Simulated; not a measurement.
# The potential step between two gates: honeycomb InP bilayer, AB

Two oppositely charged gates put a neutral stack in a displacement field D. The voltage between them is D/ε₀ times an electrical distance, shorter than the real one because the stack screens.

Set-up. Plane waves with PAW datasets (the program's set soft_2), PBE-D3(BJ); isolated slab, charged sheets 5 Å from the outer atoms behind model barriers, atoms held. Voltages count from the uncharged case.

| run | D/ε₀ (V/nm) | step in an electron's potential, upper less lower gate (eV) |
| --- | --- | --- |
| run 1 | −1.810 | −1.388 |
| run 2 | 0.000 | 0.000 |
| run 3 | 0.905 | 0.696 |
| run 4 | 1.810 | 1.393 |
| run 5 | 2.714 | 2.091 |
| run 6 | 3.619 | ? |

**Question.** What value belongs in the row marked “?”, and how far can the other rows tell?

A least-squares line through the 5 rows shown has slope 0.7689 and intercept 0.0019; no row lies more than 0.002 eV off it. The size of the slope, 0.769 nm, is the electrical distance; the sheets are 1.398 nm apart, and screening reaches beyond the outer atoms. At 3.619 it gives 0.7689 × 3.619 + 0.0019 = 2.785 eV, beyond the rows fitted. Rounding and scatter of the rows alone allow about ±0.003 eV there.

The run itself gives 2.789 eV: a miss of +0.004 eV, or 0.1 % of the value. Screening stays linear to within 1 % over this range.

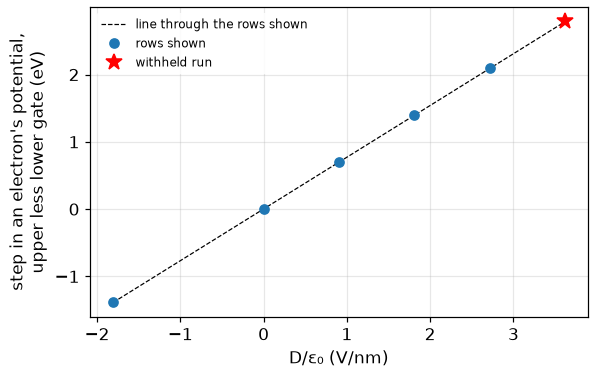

The fit and the withheld run.

**Limits.** The gates are model sheets, not atoms.

Measured cost of this study's runs, whether or not they are used above (PBE-D3(BJ), InP, 4 atoms, cutoff 420 eV), all on 4 threads of Arm Neoverse V2, shared host:

| run | k-mesh | runs | wall time |
| --- | --- | --- | --- |
| cell relaxation | 12×12×1 | 1 | 41 s |
| SCF, bands and DOS | 42×42×1 | 3 | 74 to 86 s each |
| SCF and bands | 42×42×1 | 3 | 81 to 90 s each |
